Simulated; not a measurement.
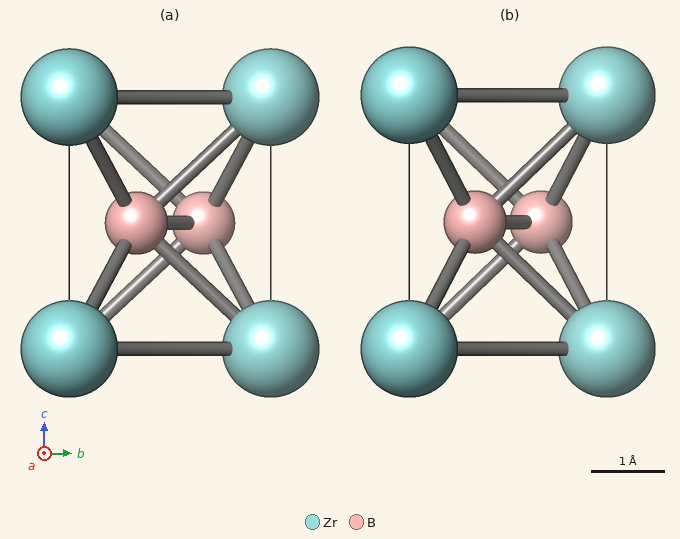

The structure of a crystal of ZrB2 (built on the AlB2 type) before (left) and after (right) a relaxation, at one scale.

Style: ball-and-stick. Shown: the cell of the calculation, along the a axis.

All numbers below come from DFT PBEsol, scalar-relativistic, plane waves, PAW. (plane-wave cutoff 420 eV; k-point mesh 12 × 12 × 10; occupations gaussian; smearing width 0.05 eV; no spin polarisation; cell and atoms relaxed; force threshold 0.01 eV/Å; at most 60 steps)

Question: Summarise the run.

Answer: No atom moves by more than 0.005 Å relative to the cell. The volume changes by −3.0 %, with a = b 3.215 → 3.155 Å (−1.9 %), c 3.482 → 3.507 Å (+0.7 %). Some distances before and after: Zr–Zr 3.215 → 3.155 Å, B–B 1.856 → 1.821 Å, Zr–Zr 3.482 → 3.507 Å, B–Zr 2.545 → 2.528 Å. The space group stays P6/mmm (No. 191). Over 4 accepted moves (5 points after the start) the energy falls by 13.0 meV per atom. All forces vanish by symmetry, so only the cell relaxes. The pressure goes from −7.59 to −0.03 GPa. At 1 point the geometry stayed and the basis and grid were re-selected for the new cell (energy shift of 0.3 meV per atom at most each time). Cost: 3.8 s on 4 threads of Arm Neoverse V2 (shared host), peak memory 0.37 GiB.
